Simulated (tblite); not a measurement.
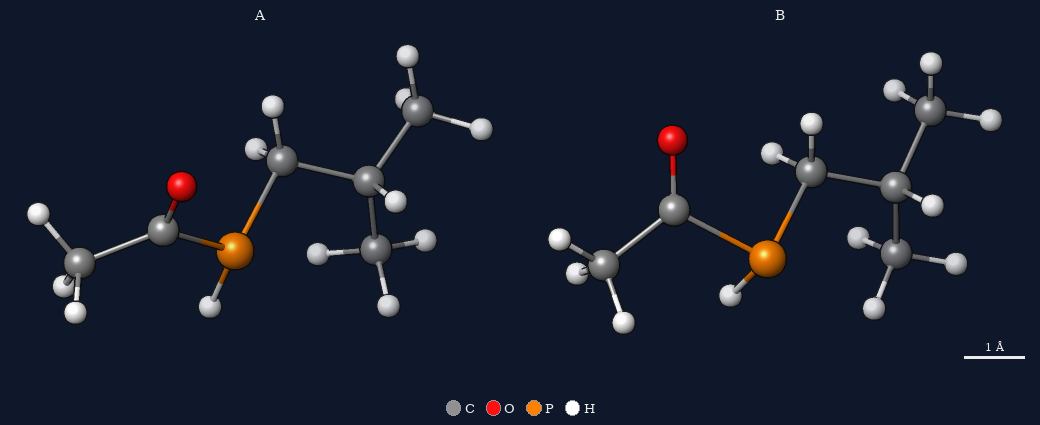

Two geometries of C6H13OP, drawn at one scale. One is the start of a relaxation, the other its converged end. A ball-and-stick model, seen at a tilt.

These are results of GFN2-xTB geometry optimisation, gas phase in tblite 0.8.0, not measurements. 

**Which one is relaxed?**

Structure B is the relaxed one. The atom that moves furthest after the best rigid fit is the O atom (1.29 Å). Largest moves by element: O 1.29 Å, H 0.70 Å, P 0.56 Å, C 0.45 Å. Some distances before and after: C–P 1.809 → 1.854 Å, H–P 1.439 → 1.399 Å, C–H 1.125 → 1.088 Å, C–C 1.497 → 1.525 Å. Among the angles between lasting bonds that change: C–P–H 115.6° → 92.9°, C–P–C 113.9° → 97.3°, C–P–H 113.0° → 99.1°. Groups turn about C–C by about 65°, C–C by about 40°. The energy falls by 1.371 eV in 160 geometry steps.
